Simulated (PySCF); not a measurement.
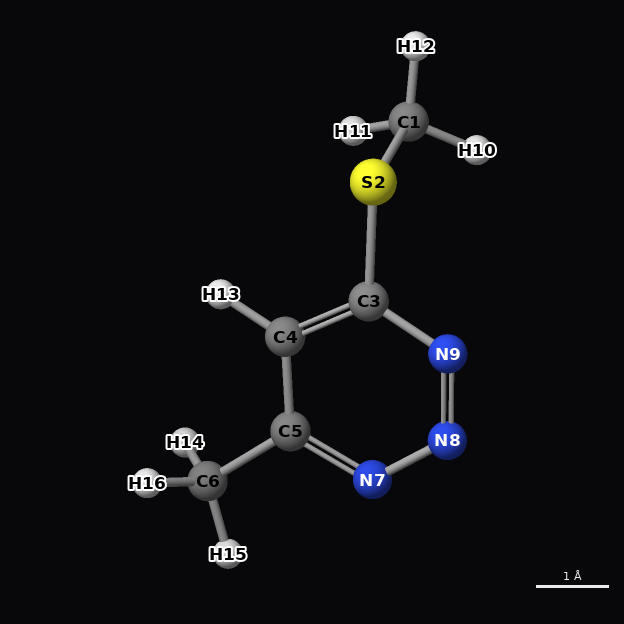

The view is orthographic, and the bar gives the scale. Geometry: an image of a reaction path computed with GFN2-xTB, not a minimum.

Write Cartesian coordinates in Å in the frame of the picture: x to the right, y up, z towards the viewer, origin at the mean of the atomic positions.

```xyz
16
C5H7N3S
C    1.14   2.86   0.02
S    0.65   2.02   1.56
C    0.58   0.36   0.89
C   -0.58  -0.14   0.32
C   -0.51  -1.46  -0.14
C   -1.66  -2.15  -0.77
N    0.64  -2.13  -0.02
N    1.68  -1.58   0.50
N    1.69  -0.38   0.95
H    2.09   2.46  -0.32
H    0.37   2.73  -0.73
H    1.24   3.91   0.28
H   -1.48   0.45   0.25
H   -1.98  -1.61  -1.66
H   -1.38  -3.16  -1.03
H   -2.50  -2.18  -0.08
```

Time and hardware: the PBE0/pcSseg-1 NMR shielding run behind this (16 atoms in its input) took 27 s of wall time on one thread of AMD EPYC 7B13, with a peak memory of 0.89 GiB. The host was shared, so the time is rough.
